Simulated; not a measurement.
```cif
data_structure
_symmetry_space_group_name_H-M 'P 1'
_symmetry_Int_Tables_number 1
_cell_length_a 6.2862
_cell_length_b 6.2862
_cell_length_c 6.0841
_cell_angle_alpha 90.000
_cell_angle_beta 90.000
_cell_angle_gamma 120.000
_cell_volume 208.21
loop_
_atom_site_label
_atom_site_type_symbol
_atom_site_fract_x
_atom_site_fract_y
_atom_site_fract_z
_atom_site_occupancy
Mg1 Mg 0.33333 0.66667 0.00000 1
Mg2 Mg 0.00000 0.00000 0.00000 1
Mg3 Mg 0.66667 0.33333 0.00000 1
Mg4 Mg 0.33333 0.66667 0.50000 1
Mg5 Mg 0.66667 0.33333 0.50000 1
Ni1 Ni 0.00000 0.00000 0.50000 1
S1 S 0.32638 0.00000 0.25665 1
S2 S 0.00000 0.32638 0.25665 1
S3 S 0.67362 0.67362 0.25665 1
S4 S 0.67362 0.00000 0.74335 1
S5 S 0.32638 0.32638 0.74335 1
S6 S 0.00000 0.67362 0.74335 1
```

Space group P-31m; a structure generated by program, which may or may not match a known phase; spin-polarised.

These are results of an electronic-structure code, DFT PBE, scalar-relativistic, plane waves, PAW, not measurements.

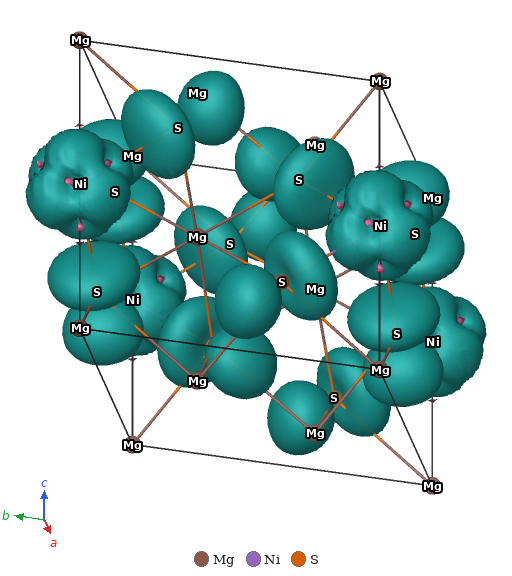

Mg5NiS6. Isosurfaces of the magnetisation density (up minus down) at +0.01 (teal) and −0.01 e/Å³ (pink), seen at an oblique angle. Sticks mark near contacts.

In a PAW calculation such maps are meaningful between the atoms, not at the nuclei.

> Which atoms carry the moments, and with what signs?

The largest spin moments sit on Ni: +1.3 μB in one cell of 12 atoms, with smaller moments on other sites: S (up to +0.07 μB): parallel main moments, as they must be, since the calculation's own cell holds one magnetic site. The cell of the calculation (12 atoms) carries 2.0 μB of net spin moment.

Timing: the PBE cell relaxation behind this (12 atoms in its input) needed 32 s of wall time on 4 threads of Intel Xeon 6975P-C (Granite Rapids), with a peak memory of 1.2 GiB. Command: `dft run input.yaml --threads 4 --pin off --max-ram 8192MiB --backend cpu --events-out ev --progress --plain --runs-dir out`. The host was shared with other jobs. The program was a development build.
